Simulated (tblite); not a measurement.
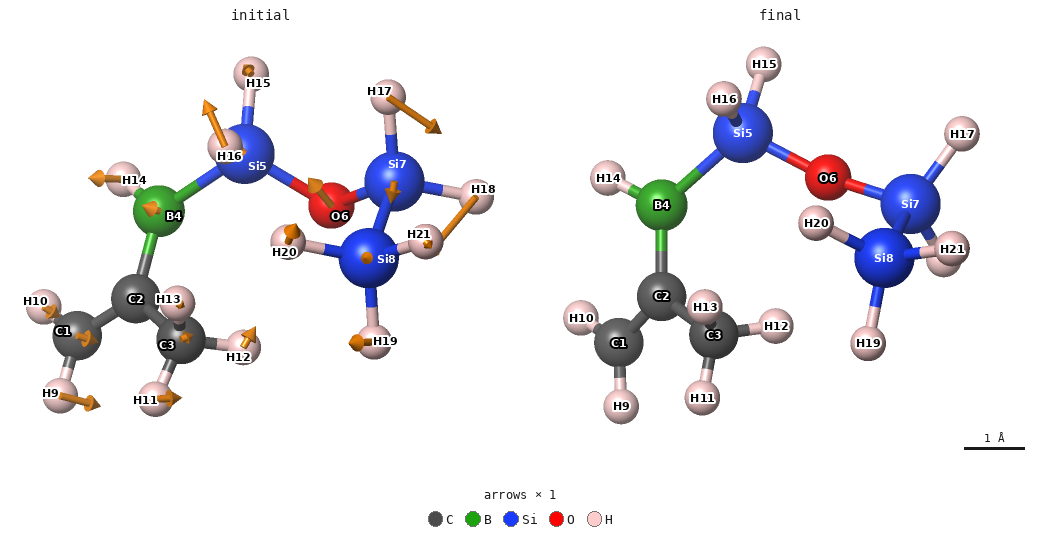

The structure of C$_{3}$H$_{13}$BOSi$_{3}$ before (left) and after (right) a relaxation, at one scale. The orange arrows give the displacements, at their true length.

Style: ball-and-stick. Shown at a tilt.

Computed with GFN2-xTB geometry optimisation, gas phase in tblite 0.8.0. 

Summarise the run.

Answer. The energy falls by 0.900 eV in 179 geometry steps. The atom that moves furthest after the best rigid fit is H18 (1.53 Å). By element the largest moves are H 1.53 Å, O 0.80 Å, Si 0.51 Å, C 0.43 Å, B 0.39 Å. Some distances before and after: Si5–Si7 2.771 → 3.201 Å, O6–Si7 1.726 → 1.619 Å, Si5–O6 1.728 → 1.636 Å, Si7–Si8 2.239 → 2.302 Å. Among the angles between lasting bonds that change: Si5–O6–Si7 106.7° → 159.1°, B4–Si5–H15 109.1° → 117.3°, O6–Si5–H16 112.6° → 105.4°. Among other motions, groups turn about B4–Si5 by about 35°, Si7–Si8 by about 30°, O6–Si7 by about 30°. Cost: 2 s on 1 thread of Arm Neoverse V1 (shared host).
